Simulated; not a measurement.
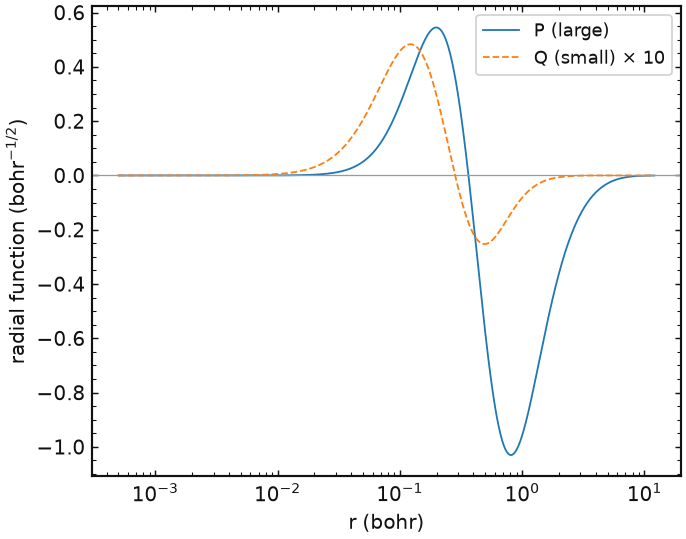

Z = 100.5 with 100 electrons; electrons: [Rn] 5f13 7s1 (5f5/2: 6, 5f7/2: 7). Method: Dirac Kohn-Sham, LDA (Slater exchange, Perdew-Wang correlation), spin-unpolarised, spherical densities, point nucleus; computed with the in-house radial solver.

The plot shows the large and small radial components of one occupied spinor.

Q: Which spinor (n, l, j) is it?

Answer: It is 5f5/2. The spinor has κ = 3: the large component has l = 3 and 1 radial node (r = 0.364 bohr), the small one has l = 2. The small component carries 0.052 % of the norm; ⟨r⟩ = 1.11 bohr and the eigenvalue is −7.05 eV. The nodes of P give n − l − 1 and its extent picks the shell; Q has as many nodes as P for κ < 0 and one more for κ > 0.

The run behind this needed 0.2 s of wall time on one thread (processor not recorded).
